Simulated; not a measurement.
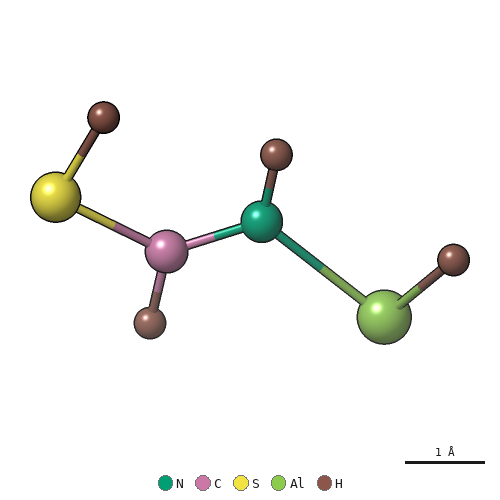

Ball-and-stick drawing of a structure.

The computed structure is the end point of a PBE0-D4/def2-TZVP optimisation. No frequency run is at hand to confirm it as a minimum.

> Give the formula.

CH4AlNS, 8 atoms: 1 carbon, 4 hydrogen, 1 aluminium, 1 nitrogen and 1 sulfur.

> Count the bonded pairs by element.

1 C–N, 1 C–S, 1 N–H, 1 C–H, 1 Al–H, 1 Al–N, 1 S–H. Sticks follow a distance rule.

The parts below concern this one geometry. Atoms keep their numbers from picture to picture.

**Shape**

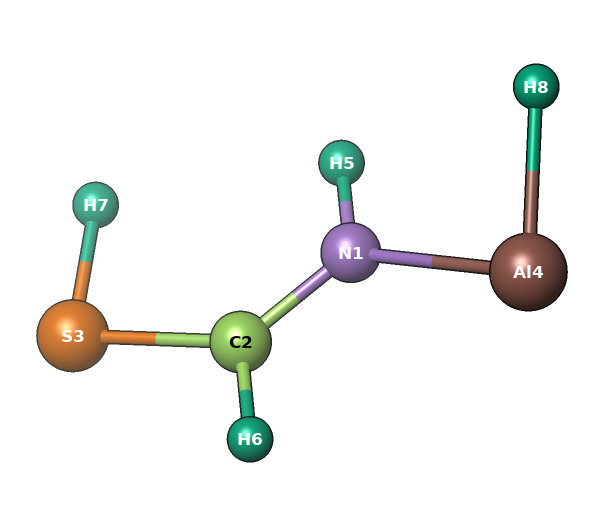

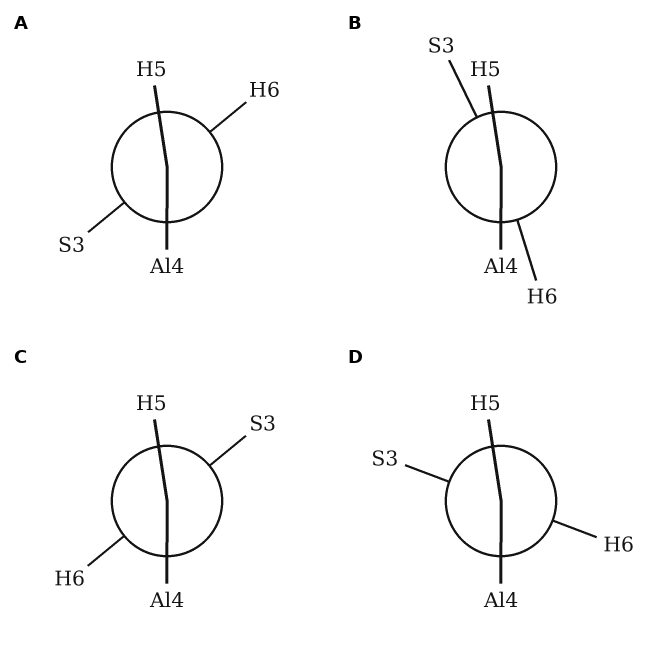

Depth is shown by fading: the farther an atom, the more it takes the colour of the background. Bonds that would overlap in a projection are set slightly apart. No frequency run is at hand to confirm it as a minimum.

> Which Newman projection shows the view along N1–C2, with N1 in front?

B. The torsion angle Al4–N1–C2–S3 is 170°, antiperiplanar (anti).

**Electronic properties**

No frequency run is at hand to confirm it as a minimum. Properties computed with RKS r2SCAN-D4/def2-TZVPP.

> What is the dispersion correction?

−4.2 kJ/mol.

**Charges**

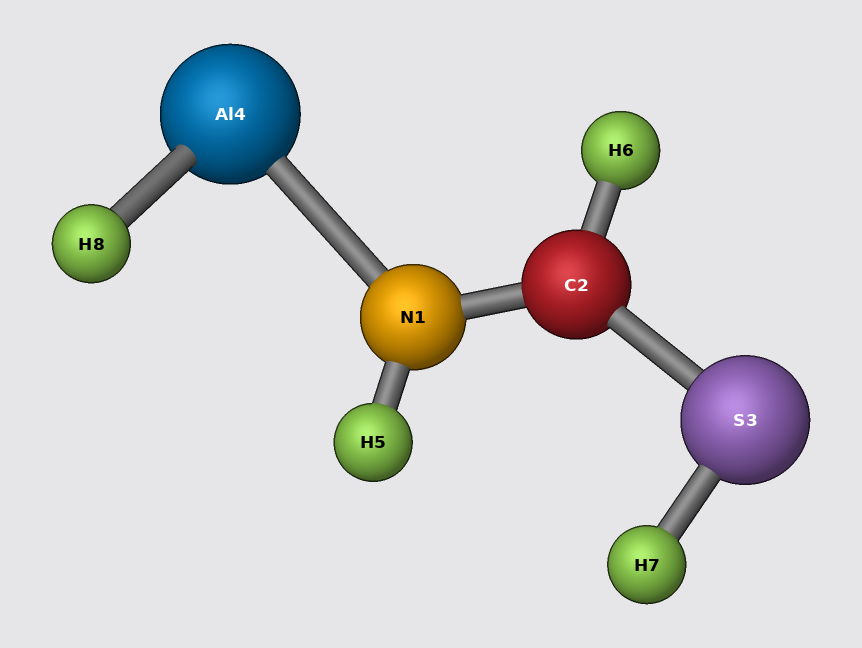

The questions are on Mulliken charges. No frequency run is at hand to confirm it as a minimum. Properties computed with RKS PBE0-D4/def2-TZVP.

> Which atom carries the highest charge (most positive or least negative)?

H5 (0.23 e).

> And the lowest?

N1 (−0.27 e).

List the Mulliken charges.

| atom | value (e) |
| --- | --- |
| N1 | −0.27 |
| C2 | 0.07 |
| S3 | −0.07 |
| Al4 | −0.09 |
| H5 | 0.23 |
| H6 | 0.15 |
| H7 | 0.16 |
| H8 | −0.18 |

**Dipole moment**

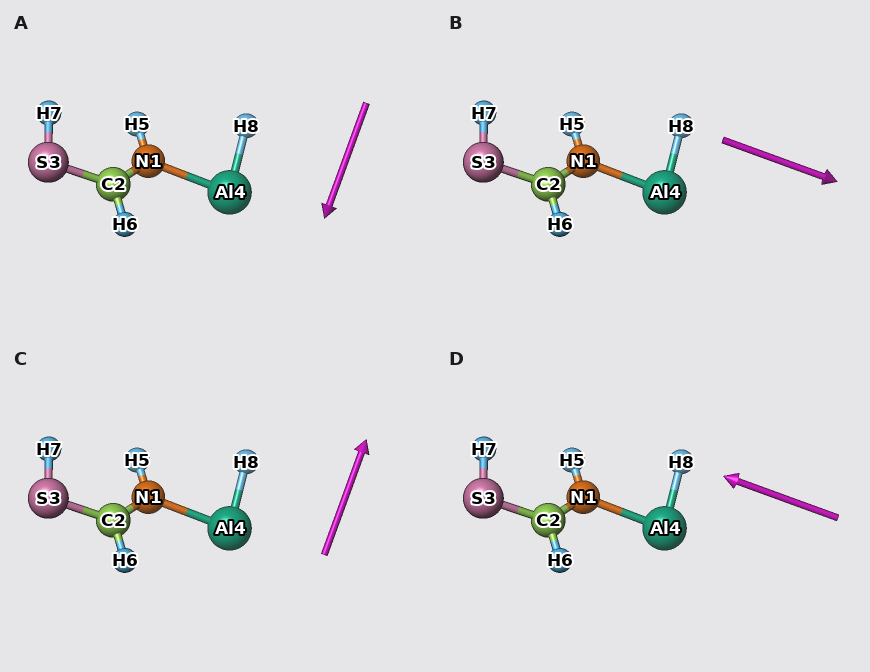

The same molecule four times, each with an arrow. No frequency run is at hand to confirm it as a minimum. Level of theory: RKS PBE0-D4/def2-TZVP.

> Which arrow points along the dipole moment, from the negative to the positive end?

D. The dipole moment is 6.09 D; it points from the side of Al4, H8 to the side of H7 (the outermost atoms at the two ends).

Mulliken values depend strongly on the basis set and can even reverse the polarity of a bond.

Wall-clock times with 8 atoms in the input: r2SCAN-D4/def2-TZVPP, 6 s; PBE0-D4/def2-TZVP, 57 s. They ran on 2 threads of Arm Neoverse V2. Launch command: `dft run in.yaml --threads 2 --pin off --events-out ev --progress --plain --max-ram 4352MiB`. The times give a sense of scale, and aren't a controlled comparison. The hosts were shared, so the times are rough. The program was a development build.
